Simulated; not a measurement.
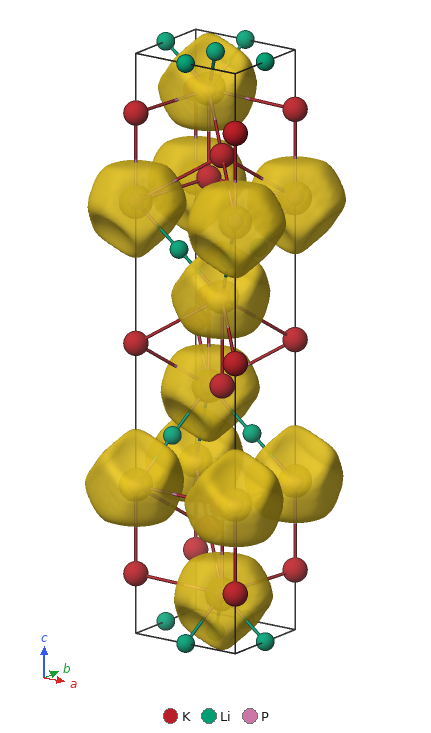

The picture shows: K₃Li₃P₂. Isosurface of the ELF at 0.65 (yellow), seen slightly off an axis. Core shells and regions of very low density are left out. Sticks mark near contacts.

Space group R-3m; a generated structure, not necessarily the stable one.

Level of theory: DFT r2SCAN, scalar-relativistic, plane waves, PAW.

Core electrons are frozen (PAW), and the valence fields are smoothed inside the atomic spheres.

Describe the localisation domains.

At this value the surface marks out six regions wrapped around P (the valence shell of each), counted in one cell of 24 atoms. Regions shared between cells count once.

Values along some short contacts:
Li–P (2.39 Å): the ELF peaks at about 0.85 in the valence shell of P, 1.0 Å from its nucleus, and is about 0.80 at the midpoint. K–P (3.28 Å): the ELF peaks at about 0.90 in the valence shell of P, 1.0 Å from its nucleus, and drops to about 0.05 between the two atoms: no localised pair shows between them.

What Bader charges does the calculation give?

Electrons move from K and Li towards P. Bader charges: K +0.75, Li +0.84 and P −2.39 e.

Run time: the r2SCAN single point behind this (8 atoms in its input) took 2.8 min (wall time) on one thread of Arm Neoverse V2, with a peak memory of 1.5 GiB. Command: `dft run input.yaml --threads 1 --pin off --max-ram 2560MiB --backend cpu --events-out ev --progress --plain --runs-dir out`. The host was shared with other jobs. The program was a development build.
